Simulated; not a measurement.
# CdF₂: phonon dispersion

A single layer of CdF₂ with a hexagonal cell, 1.9 Å from its lowest to its highest nuclei; a = 3.440 Å in the plane. Frequencies computed with LDA by density-functional perturbation theory on 6 × 6 × 1 wavevectors (a plane-wave cutoff of 420 eV and 12 × 12 × 1 k-points). Acoustic and optical branches have colours of their own. The density of states beside it is slightly smoothed.

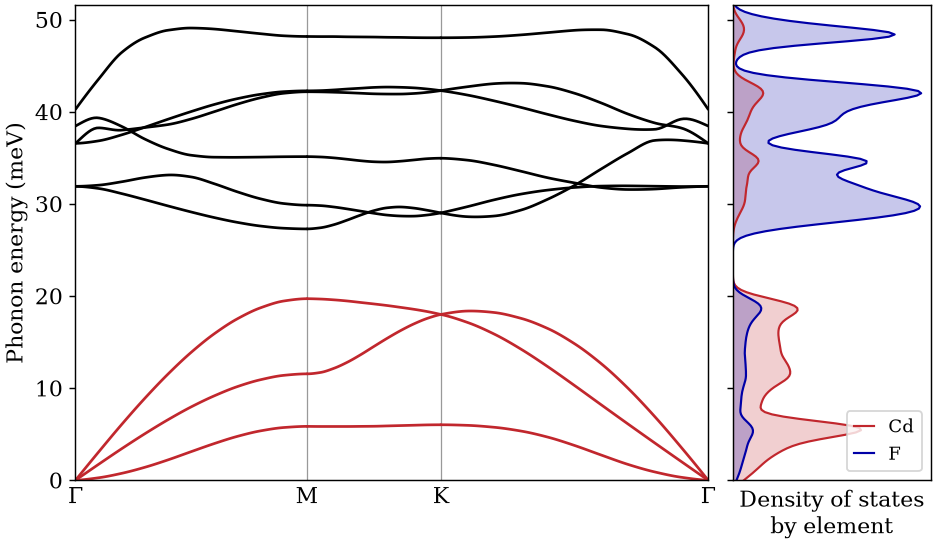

A gap from 19.7 to 27.3 meV parts the acoustic from the optical branches. Under the gap Cd carries about 80 % of the kinetic energy, over it F carries about 90 %. Half of the modes lie below 31.4 meV. The zero-point energy comes to 43 meV per atom.

| point | frequencies (meV) |
| --- | --- |
| Γ | 0.0 (3×), 31.9 (2×), 36.6 (2×), 38.5, 40.3 |
| M | 5.9, 11.6, 19.7, 27.3, 29.9, 35.1, 42.2, 42.3, 48.2 |
| K | 6.0, 18.0 (2×), 29.0 (2×), 35.0, 42.3 (2×), 48.0 |

Run time: 11 min on 4 threads of Arm Neoverse V1, shared host (DFPT phonons, LDA, CdF2, 3 atoms, k-mesh 12×12×1, cutoff 420 eV, q-mesh 6×6×1).
